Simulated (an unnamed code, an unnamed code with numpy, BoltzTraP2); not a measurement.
# Band extrema and thermoelectric coefficients of Ag3SF (invented, antiperovskite type), part 2 of 3

How do electrons and holes move in Ag3SF (invented, antiperovskite type)? Find the band edges, their curvature and the transport coefficients against doping.

unnamed code; DFT PBEsol, scalar-relativistic, plane waves, PAW.

So far, gap on the ground-state mesh (eV): step 3 (relaxation, smearing width 0.1 eV) 1.60. The relaxed cell has a = 4.654 Å (conventional setting).

## Step 4: Relaxation, smearing width 0.02 eV

This relaxation starts from the cell in which the run before ended, with a plane-wave basis chosen for that cell.

input.yaml

```yaml
crystal:
  lattice:
    - [4.6544384453, 0.0, 0.0]
    - [0.0, 4.6544384453, 0.0]
    - [0.0, 0.0, 4.6544384453]
  atoms:
    - { symbol: F, position: [0.0, 0.0, 0.0] }
    - { symbol: S, position: [0.5, 0.5, 0.5] }
    - { symbol: Ag, position: [0.5, 0.5, 0.0] }
    - { symbol: Ag, position: [0.5, 0.0, 0.5] }
    - { symbol: Ag, position: [0.0, 0.5, 0.5] }
kpoints:
  mp_grid: { grid: [6, 6, 6] }
hamiltonian:
  xc: pbesol
scf:
  occupations: { method: gaussian, width: 0.02 }
output:
  forces: true
  stress: true
  eigenvalues: true
relax:
  adjacent_minimum: "off"
  f_tol: 0.005
  max_steps: 80
  cell: { stress_tol: 0.05 }
```

Started as:

```bash
dft run input.yaml --threads 4 --pin off --max-ram 9216MiB --backend cpu --events-out ev --progress --plain --runs-dir out
```

Numbers of over 12 decimals in the logs are rounded to 6 here.

Log:

```text
[...]
Crystal: 5 atoms, lattice volume = 100.833 Å³
Basis set: ecut = 420 eV, 1935 PW (Γ), exchange–correlation on 64×64×64 points (8 copies of the dense FFT grid, shifted against one another)
Bands: 42, of which v1, the nominal top of the filled ones, is band 35 counted from 1 (34 counted from 0)
Symmetry: 48 space group operations
[...]
k-points: 20 of 216
[...]
--- Relaxed structure (1 steps of the walk, 1 accepted, 1 SCFs on fresh bases) ---
[...]
cell:  # Å, volume = 100.8328 Å³
    - [4.6544384453, 0.0, 0.0]
    - [0.0, 4.6544384453, 0.0]
    - [0.0, 0.0, 4.6544384453]
  atoms:
    - { symbol: F, position: [0.0, 0.0, 0.0] }
    - { symbol: S, position: [0.5, 0.5, 0.5] }
    - { symbol: Ag, position: [0.5, 0.5, 0.0] }
    - { symbol: Ag, position: [0.5, 0.0, 0.5] }
    - { symbol: Ag, position: [0.0, 0.5, 0.5] }
[key lines of the parts left out:]
SCF converged after 6 iterations
Free energy (F): -24250.196671 eV
Fermi energy:    8.832094 eV
P = ⅓ Tr σ = -0.0033 GPa (-0.033 kbar)
```

Run time: 2.7 s. Hardware: 4 threads of Intel Xeon Platinum 8259CL at 2.50GHz (Skylake/Cascade Lake), shared host; peak memory 0.51 GiB.

Little changed from the start: no atom moved by 0.005 Å and no cell edge by 0.1 %.

This step gave:

```
pressure : -0.003281 GPa
```

## Step 5: Tighter thresholds

The runs that follow take small differences, which need a base closer to rest than an ordinary relaxation gives.

input.yaml: that of step 4 with these lines changed.

```diff
@@ -16,3 +16,3 @@
 scf:
-  occupations: { method: gaussian, width: 0.02 }
+  occupations: { method: fixed }
 output:
@@ -23,4 +23,4 @@
   adjacent_minimum: "off"
-  f_tol: 0.005
-  max_steps: 80
-  cell: { stress_tol: 0.05 }
+  f_tol: 0.001
+  max_steps: 60
+  cell: { stress_tol: 0.01 }
```

Log:

```text
[...]
Crystal: 5 atoms, lattice volume = 100.833 Å³
Basis set: ecut = 420 eV, 1935 PW (Γ), exchange–correlation on 64×64×64 points (8 copies of the dense FFT grid, shifted against one another)
Bands: 42, of which v1, the nominal top of the filled ones, is band 35 counted from 1 (34 counted from 0)
Symmetry: 48 space group operations
[...]
k-points: 20 of 216
[...]
--- Relaxed structure (1 steps of the walk, 1 accepted, 1 SCFs on fresh bases) ---
[...]
cell:  # Å, volume = 100.8328 Å³
    - [4.6544384453, 0.0, 0.0]
    - [0.0, 4.6544384453, 0.0]
    - [0.0, 0.0, 4.6544384453]
  atoms:
    - { symbol: F, position: [0.0, 0.0, 0.0] }
    - { symbol: S, position: [0.5, 0.5, 0.5] }
    - { symbol: Ag, position: [0.5, 0.5, 0.0] }
    - { symbol: Ag, position: [0.5, 0.0, 0.5] }
    - { symbol: Ag, position: [0.0, 0.5, 0.5] }
[key lines of the parts left out:]
SCF converged after 8 iterations
Free energy (F): -24250.196671 eV
Fermi energy:    8.032881 eV
P = ⅓ Tr σ = -0.0033 GPa (-0.033 kbar)
```

Elapsed: 3.4 s, on 4 threads; peak memory 0.51 GiB; 11 s of CPU time.

Little changed from the start: no atom moved by 0.005 Å and no cell edge by 0.1 %.

Numbers from this step:

* pressure: -0.003285 GPa

## Step 6: Bands over the whole zone

A mesh of 10×10×10 points at fixed density shows where the extrema lie and feeds the interpolation.

input.yaml, the sections that differ from step 5:

```yaml
kpoints:
  mp_grid: { grid: [6, 6, 6] }
  band_path:
    path:
      - [[0.0, 0.0, 0.0], [0.0, 0.5, 0.0], [0.5, 0.5, 0.0], [0.0, 0.0, 0.0], [0.5, 0.5, 0.5], [0.0, 0.5, 0.0]]
      - [[0.5, 0.5, 0.5], [0.5, 0.5, 0.0]]
    npoints: 8
scf:
  occupations: { method: gaussian, width: 0.01 }
  n_extra_bands: 11
output:
  eigenvalues: true
  boltztrap: { nscf_kmesh: [10, 10, 10] }
checkpoint:
  read: start.run
  write: ck
  compress: false
  write_wavefunctions: false
  write_every: 100000
# crystal, hamiltonian: as in step 5
# relax: removed
```

Log:

```text
Warning: checkpoint.read: basis.xc_grid differs: saved 2, current 1 (points along each axis for each point of the dense box; where the key is left out runs that use forces, runs that use the stress, dielectric runs by a finite field, finite-displacement phonons, runs of phonons.displacement_patterns under a GGA or a meta-GGA, phonons by method: dfpt, dielectric runs by the response, runs on support functions, runs on [...]
[...]
Crystal: 5 atoms, lattice volume = 100.833 Å³
Basis set: ecut = 420 eV, 1935 PW (Γ)
Bands: 46, of which v1, the nominal top of the filled ones, is band 35 counted from 1 (34 counted from 0)
Symmetry: 48 space group operations
[...]
k-points: 20 of 216
[...]
SCF iter   3: F=-24250.196704 eV  HF=-24250.196704 eV  |F-HF|=5.09e-11  |Δ(HF+E_count)|=  8.73e-11  Δρ=3.74e-7  dr2=6.50e-11  ethr=1.00e-12  ⟨swp⟩=1.0  Hψ=2019  notcnv=0
SCF 1 converged in 3 iterations: F = -24250.196704 eV  dr2 = 6.50e-11
[...]
NSCF: frozen V_eff on 50 k-points
[...]
SCF converged after 3 iterations
Free energy (F): -24250.196704 eV
[...]
Internal energy: -24250.196704 eV  (E = F + TS)
E sigma→0 (E₀):  -24250.196704 eV
Fermi energy:    8.831936 eV
[...]
--- Band table (eV; the first three rows and the last of 20) ---
  k-point 0: bands = [... 31 lower, 5.7608, 7.2155, 7.2155, 7.2155, 9.6309, 11.7558, 11.7558, 15.7684, ... 7 higher]
  k-point 1: bands = [... 31 lower, 5.7771, 7.2176, 7.2540, 7.2540, 10.0249, 11.8192, 11.9269, 15.6584, ... 7 higher]
  k-point 2: bands = [... 31 lower, 6.1774, 7.2164, 7.3252, 7.3252, 10.3863, 11.9747, 12.7646, 15.2650, ... 7 higher]
  k-point 19: bands = [... 31 lower, 6.8149, 7.9939, 7.9939, 7.9939, 11.3680, 11.3680, 11.3680, 15.8021, ... 7 higher]
```

Wall time 4.2 s (4 threads); peak memory 0.49 GiB.

Electronic bands along the path, in eV, zero at the Fermi level of the run; v1 is the highest filled band, c1 the lowest empty one:

| point | v4 | v3 | v2 | v1 | c1 | c2 | c3 | c4 |
| --- | --- | --- | --- | --- | --- | --- | --- | --- |
| Γ | -3.07 | -1.62 | -1.62 | -1.62 | 0.80 | 2.92 | 2.92 | 6.94 |
| X | -2.45 | -1.62 | -1.48 | -1.48 | 1.58 | 3.24 | 4.48 | 6.17 |
| M | -1.68 | -1.35 | -0.80 | -0.80 | 1.65 | 1.79 | 5.62 | 5.62 |
| Γ | -3.07 | -1.62 | -1.62 | -1.62 | 0.80 | 2.92 | 2.92 | 6.94 |
| R | -2.02 | -0.84 | -0.84 | -0.84 | 2.54 | 2.54 | 2.54 | 6.97 |
| X | -2.45 | -1.62 | -1.48 | -1.48 | 1.58 | 3.24 | 4.48 | 6.17 |
| jump to R | -2.02 | -0.84 | -0.84 | -0.84 | 2.54 | 2.54 | 2.54 | 6.97 |
| M | -1.68 | -1.35 | -0.80 | -0.80 | 1.65 | 1.79 | 5.62 | 5.62 |

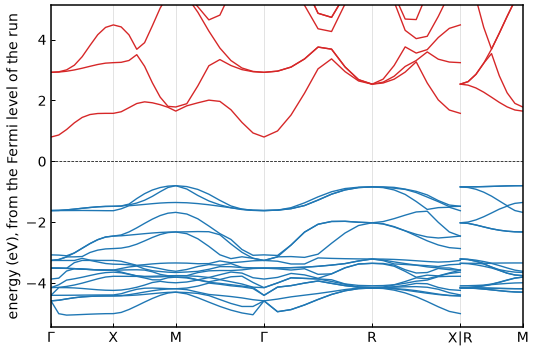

Electronic bands along the path; lines of filled and empty bands in two colours.

The path shows an indirect gap of 1.60 eV (valence top at M, conduction bottom at Γ). The least direct gap is 2.42 eV.

## Step 7: Curvature at the band edges

Central differences along 13 directions give the curvature at each extremum. Two step lengths are used, which the caption names.

input.yaml, the sections that differ from step 6:

```yaml
kpoints:
  mp_grid: { grid: [6, 6, 6] }
output:
  eigenvalues: true
  eigenstates:
    kpoints:
      - [0.0, 0.0, 0.0]
      - [0.005926215, 0.0, 0.0]
      - [0.0, 0.005926215, 0.0]
      - [0.0, 0.0, 0.005926215]
      - [0.004190467, 0.004190467, 0.0]
      - [0.004190467, -0.004190467, 0.0]
      - [0.004190467, 0.0, 0.004190467]
      - [0.004190467, 0.0, -0.004190467]
      [... 151 more points cut here ...]
# crystal, hamiltonian, scf, checkpoint: as in step 6
```

Log:

```text
[...]
Crystal: 5 atoms, lattice volume = 100.833 Å³
Basis set: ecut = 420 eV, 1935 PW (Γ)
Bands: 46, of which v1, the nominal top of the filled ones, is band 35 counted from 1 (34 counted from 0)
Symmetry: 48 space group operations
[...]
k-points: 20 of 216
[...]
SCF iter   3: F=-24250.196704 eV  HF=-24250.196704 eV  |F-HF|=5.09e-11  |Δ(HF+E_count)|=  8.73e-11  Δρ=3.74e-7  dr2=6.50e-11  ethr=1.00e-12  ⟨swp⟩=1.0  Hψ=2019  notcnv=0
SCF 1 converged in 3 iterations: F = -24250.196704 eV  dr2 = 6.50e-11
[...]
SCF converged after 3 iterations
Free energy (F): -24250.196704 eV
[...]
Internal energy: -24250.196704 eV  (E = F + TS)
E sigma→0 (E₀):  -24250.196704 eV
Fermi energy:    8.831936 eV
[...]
--- Band table (eV; the first three rows and the last of 20) ---
  k-point 0: bands = [... 31 lower, 5.7608, 7.2155, 7.2155, 7.2155, 9.6309, 11.7558, 11.7558, 15.7684, ... 7 higher]
  k-point 1: bands = [... 31 lower, 5.7771, 7.2176, 7.2540, 7.2540, 10.0249, 11.8192, 11.9269, 15.6584, ... 7 higher]
  k-point 2: bands = [... 31 lower, 6.1774, 7.2164, 7.3252, 7.3252, 10.3863, 11.9747, 12.7646, 15.2650, ... 7 higher]
  k-point 19: bands = [... 31 lower, 6.8149, 7.9939, 7.9939, 7.9939, 11.3680, 11.3680, 11.3680, 15.8021, ... 7 higher]
```

The job ended after 6.5 s (4 threads; peak memory 0.66 GiB).

This step gave:

```
gap                             : 1.598 eV
least direct gap at the extrema : 2.415 eV
```

Principal masses from central differences at 0.008 and 0.03 1/Å; none where several bands meet, where no mass tensor could be fitted or where the gap at the point is too small for a parabola. Band extrema:

| band | point | k1 | k2 | k3 | valleys in the zone | degeneracy | E - E_VBM (eV) | direct gap there (eV) | m1 (m_e) | m2 (m_e) | m3 (m_e) | DOS mass of one valley (m_e) | conductivity mass (m_e) | non-parabolicity (1/eV) |
| --- | --- | --- | --- | --- | --- | --- | --- | --- | --- | --- | --- | --- | --- | --- |
| conduction | Γ | 0 | 0 | 0 | 1 | 1 | 1.598 | 2.415 | 0.392 | 0.392 | 0.392 | 0.392 | 0.392 | - |
| conduction | M | 0 | -0.5 | -0.5 | 3 | 1 | 2.45 | 2.45 | 0.211 | 0.211 | 0.737 | 0.32 | 0.277 | - |
| valence | M | 0 | -0.5 | -0.5 | 3 | 2 | 0 | 2.45 | - | - | - | - | - | - |

Cartesian directions of the cell. Directional masses, by row:

| band | point | branch from the edge | offset from the edge (eV) | m along 100 (m_e) | m along 010 (m_e) | m along 001 (m_e) | m along 110 (m_e) | m along 101 (m_e) | m along 011 (m_e) | m along 111 (m_e) |
| --- | --- | --- | --- | --- | --- | --- | --- | --- | --- | --- |
| conduction | Γ | 1 | 0 | 0.392 | 0.392 | 0.392 | 0.392 | 0.392 | 0.392 | 0.392 |
| conduction | M | 1 | 0 | 0.731 | 0.211 | 0.211 | 0.329 | 0.329 | 0.211 | 0.276 |
| valence | M | 1 | 0 | 10.2 | 1.71 | 1.71 | 2.92 | 2.92 | 1.72 | 2.36 |
| valence | M | 2 | 0 | 10.2 | 0.355 | 0.355 | 0.595 | 0.595 | 0.356 | 0.499 |

The band alignment (eV, zero at the valence-band maximum):

|  | energy (eV) |
| --- | --- |
| conduction Γ | 1.60 |
| conduction M | 2.45 |
| valence M | 0.00 |
| valence M | 0.00 |

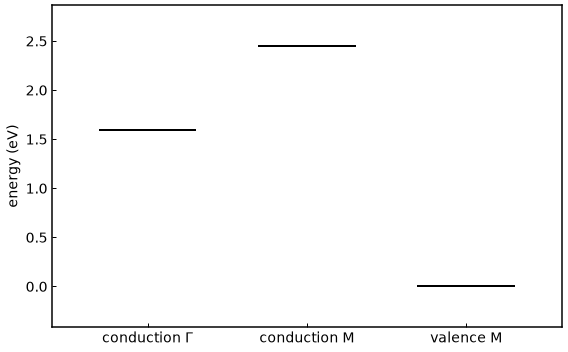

Band alignment.

The refined gap is 1.598 eV, within a few meV of the value on the ground-state mesh.

## Step 8: Transport from the interpolated bands

Boltzmann transport with one relaxation time: doping only moves the chemical potential, and τ drops out of the Seebeck and Hall coefficients.

This step: DFT PBEsol, scalar-relativistic, plane waves, PAW (unnamed code with numpy post-processing).

Numbers from this step:

- hole density-of-states mass at 300 K: 11.5 m_e, all valleys
- electron density-of-states mass at 300 K: 0.41 m_e, all valleys; rough where light
- gap used: 1.598 eV

Rigid bands, constant relaxation time; rows that the mesh does not resolve are left out; x, y and z agree. Transport, by row, the first 40 of 48 rows:

| T (K) | doping (cm^-3, + holes) | mu - E_VBM (eV) | S x (uV/K) | sigma/tau x (1/(Ω m s)) | kappa_e/tau x (W/(m K s)) | S² sigma/tau x (W/(m K² s)) | R_H, B along z (cm³/C) | Lorenz number (1e-8 V²/K²) | conductivity mass (m_e) | minority/majority carriers | mean S with tau ~ 1/DOS (uV/K) |
| --- | --- | --- | --- | --- | --- | --- | --- | --- | --- | --- | --- |
| 300 | -1.00e21 | 2.283 | -17.4 | 3.96e19 | 2.99e14 | 1.20e10 | -0.00507 | 2.52 | 0.711 | 4.30e-39 | 17 |
| 300 | -3.00e20 | 1.965 | -27.7 | 1.67e19 | 1.20e14 | 1.28e10 | -0.0205 | 2.4 | 0.506 | 3.20e-33 | -8.3 |
| 300 | -1.00e20 | 1.783 | -55.2 | 6.39e18 | 4.42e13 | 1.95e10 | -0.0624 | 2.31 | 0.441 | 1.10e-29 | -31 |
| 300 | -3.00e19 | 1.676 | -113 | 2.03e18 | 1.27e13 | 2.59e10 | -0.208 | 2.08 | 0.417 | 2.30e-27 | -78.1 |
| 300 | -1.00e19 | 1.622 | -189.3 | 6.83e17 | 3.97e12 | 2.45e10 | -0.624 | 1.94 | 0.413 | 5.50e-26 | -147.6 |
| 300 | -3.00e18 | 1.582 | -285.6 | 2.05e17 | 1.15e12 | 1.67e10 | -2.08 | 1.87 | 0.412 | 8.80e-25 | -240.6 |
| 300 | -1.00e18 | 1.551 | -378 | 6.84e16 | 3.78e11 | 9.78e9 | -6.25 | 1.84 | 0.412 | 8.80e-24 | -331.8 |
| 300 | -1.00e17 | 1.49 | -575.5 | 6.84e15 | 3.76e10 | 2.27e9 | -62.5 | 1.83 | 0.412 | 9.20e-22 | -528.6 |
| 300 | 1.00e17 | 0.2376 | 995.3 | 1.20e15 | 5.40e9 | 1.19e9 | 65.7 | 1.5 | 2.35 | 9.30e-22 | 960.5 |
| 300 | 1.00e18 | 0.1781 | 796.9 | 1.20e16 | 5.40e10 | 7.62e9 | 6.57 | 1.5 | 2.35 | 9.30e-24 | 762.1 |
| 300 | 3.00e18 | 0.1497 | 702.2 | 3.60e16 | 1.62e11 | 1.77e10 | 2.19 | 1.5 | 2.35 | 1.00e-24 | 667.5 |
| 300 | 1.00e19 | 0.1185 | 598.5 | 1.20e17 | 5.40e11 | 4.29e10 | 0.657 | 1.5 | 2.35 | 9.20e-26 | 563.9 |
| 300 | 3.00e19 | 0.0899 | 504 | 3.59e17 | 1.62e12 | 9.13e10 | 0.219 | 1.5 | 2.35 | 1.00e-26 | 469.7 |
| 300 | 1.00e20 | 0.0582 | 400.8 | 1.19e18 | 5.39e12 | 1.92e11 | 0.0655 | 1.51 | 2.36 | 9.00e-28 | 367.7 |
| 300 | 3.00e20 | 0.0282 | 307.5 | 3.54e18 | 1.61e13 | 3.35e11 | 0.0217 | 1.52 | 2.39 | 9.40e-29 | 277.9 |
| 300 | 1.00e21 | -0.0085 | 208 | 1.14e19 | 5.38e13 | 4.94e11 | 0.00637 | 1.57 | 2.47 | 6.80e-30 | 189 |
| 600 | -1.00e21 | 2.265 | -40.3 | 3.94e19 | 6.34e14 | 6.39e10 | -0.00509 | 2.68 | 0.715 | 2.50e-19 | 24.3 |
| 600 | -3.00e20 | 1.956 | -55.3 | 1.64e19 | 2.26e14 | 5.00e10 | -0.0205 | 2.3 | 0.516 | 3.30e-16 | -19 |
| 600 | -1.00e20 | 1.77 | -104 | 6.22e18 | 7.81e13 | 6.73e10 | -0.0624 | 2.09 | 0.453 | 3.60e-14 | -64.5 |
| 600 | -3.00e19 | 1.65 | -184.3 | 1.96e18 | 2.25e13 | 6.65e10 | -0.208 | 1.92 | 0.432 | 1.20e-12 | -138.6 |
| 600 | -1.00e19 | 1.575 | -271.3 | 6.61e17 | 7.31e12 | 4.86e10 | -0.624 | 1.84 | 0.426 | 1.60e-11 | -222.7 |
| 600 | -3.00e18 | 1.506 | -372.2 | 1.99e17 | 2.17e12 | 2.76e10 | -2.08 | 1.81 | 0.425 | 2.00e-10 | -322.4 |
| 600 | -1.00e18 | 1.447 | -466.1 | 6.64e16 | 7.19e11 | 1.44e10 | -6.25 | 1.8 | 0.424 | 1.90e-9 | -415.9 |
| 600 | -1.00e17 | 1.327 | -664.1 | 6.65e15 | 7.18e10 | 2.93e9 | -62.5 | 1.8 | 0.424 | 1.90e-7 | -613.7 |
| 600 | 1.00e17 | 0.5265 | 1060 | 1.05e15 | 8.32e9 | 1.18e9 | 59.1 | 1.32 | 2.68 | 1.90e-7 | 1058 |
| 600 | 1.00e18 | 0.4075 | 861.8 | 1.05e16 | 8.31e10 | 7.80e9 | 5.91 | 1.32 | 2.68 | 1.90e-9 | 859.8 |
| 600 | 3.00e18 | 0.3507 | 767.1 | 3.15e16 | 2.49e11 | 1.85e10 | 1.97 | 1.32 | 2.68 | 2.10e-10 | 765.1 |
| 600 | 1.00e19 | 0.2884 | 663.4 | 1.05e17 | 8.31e11 | 4.62e10 | 0.591 | 1.32 | 2.68 | 1.90e-11 | 661.4 |
| 600 | 3.00e19 | 0.2314 | 568.7 | 3.15e17 | 2.49e12 | 1.02e11 | 0.197 | 1.32 | 2.68 | 2.10e-12 | 566.9 |
| 600 | 1.00e20 | 0.1687 | 465 | 1.05e18 | 8.32e12 | 2.27e11 | 0.059 | 1.32 | 2.69 | 1.90e-13 | 463.5 |
| 600 | 3.00e20 | 0.1104 | 370.5 | 3.13e18 | 2.50e13 | 4.30e11 | 0.0196 | 1.33 | 2.7 | 2.00e-14 | 369.9 |
| 600 | 1.00e21 | 0.0429 | 267.4 | 1.03e19 | 8.44e13 | 7.37e11 | 0.00578 | 1.37 | 2.73 | 1.60e-15 | 269.4 |
| 900 | -1.00e21 | 2.239 | -65.6 | 3.90e19 | 9.91e14 | 1.68e11 | -0.00512 | 2.82 | 0.723 | 1.30e-12 | 21.9 |
| 900 | -3.00e20 | 1.939 | -84.2 | 1.58e19 | 3.26e14 | 1.12e11 | -0.0204 | 2.29 | 0.534 | 2.00e-10 | -31.7 |
| 900 | -1.00e20 | 1.746 | -144.2 | 5.96e18 | 1.08e14 | 1.24e11 | -0.0624 | 2.01 | 0.473 | 7.20e-9 | -93.6 |
| 900 | -3.00e19 | 1.606 | -232.9 | 1.87e18 | 3.16e13 | 1.02e11 | -0.209 | 1.87 | 0.452 | 1.50e-7 | -180.2 |
| 900 | -1.00e19 | 1.507 | -323 | 6.32e17 | 1.04e13 | 6.59e10 | -0.626 | 1.83 | 0.446 | 1.60e-6 | -269.1 |
| 900 | -3.00e18 | 1.408 | -425.1 | 1.90e17 | 3.10e12 | 3.44e10 | -2.09 | 1.81 | 0.444 | 1.90e-5 | -370.7 |
| 900 | -1.00e18 | 1.321 | -519.2 | 6.36e16 | 1.04e12 | 1.71e10 | -6.26 | 1.82 | 0.443 | 1.70e-4 | -464.7 |
| 900 | -1.00e17 | 1.144 | -710.4 | 6.48e15 | 1.75e11 | 3.27e9 | -61.2 | 3 | 0.442 | 0.017 | -661.4 |

Mean of the diagonal. Seebeck coefficient against p-type doping:

| p-type doping (cm^-3) | 300 K (μV/K) | 600 K (μV/K) | 900 K (μV/K) |
| --- | --- | --- | --- |
| 1.0e17 | 995 | 1060 | 876 |
| 1.0e18 | 797 | 862 | 889 |
| 3.0e18 | 702 | 767 | 797 |
| 1.0e19 | 598 | 663 | 693 |
| 3.0e19 | 504 | 569 | 599 |
| 1.0e20 | 401 | 465 | 495 |
| 3.0e20 | 308 | 370 | 400 |
| 1.0e21 | 208 | 267 | 296 |

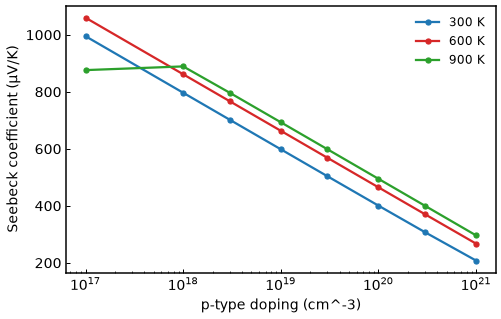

Seebeck coefficient, plotted against p-type doping.

The density of states has structure finer than the step of the table below, so its rows give means over 0.25 eV, whole bins alone (the curve runs from -1.5 to 3.08 eV). Peaks (eV: height): -0.680: 17.5, -0.080: 8.19, 2.780: 3.11.

Table of density of states by energy, zero at the valence-band maximum; means over each step:

| energy (eV) | density of states (states/eV/cell) |
| --- | --- |
| -1.25 | 2.64 |
| -1.00 | 2.71 |
| -0.75 | 9.55 |
| -0.50 | 6.48 |
| -0.25 | 5.89 |
| 0.00 | 3.17 |
| 0.25 | 0 |
| 0.50 | 0 |
| 0.75 | 0 |
| 1.00 | 0 |
| 1.25 | 0 |
| 1.50 | 0.00241 |
| 1.75 | 0.0720 |
| 2.00 | 0.156 |
| 2.25 | 0.331 |
| 2.50 | 1.07 |
| 2.75 | 2.36 |

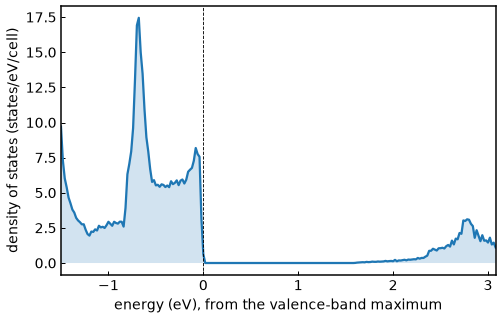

Density of states, plotted against energy.

Settings: bands on 10×10×10 points, 416 star functions (5 a point), sums on 70×70×70; no shift of the gap.

The thermal density-of-states mass of electrons, 0.41 mₑ, agrees with 0.39 mₑ from the curvature and the valley count.

(Part 2 of 3 ends here.)

[Launcher and loader lines and one remark on files are left out of these logs.]

[Logs are printed without paths, hosts, clocks, repeated set-up lines and the standing remarks that a program may print on its own settings, such as how far it seeks lower states.]

[Hosts, paths, dates, database ids (printed as entryN), source tags and the programs' standing remarks are cut or masked in the printed files.]
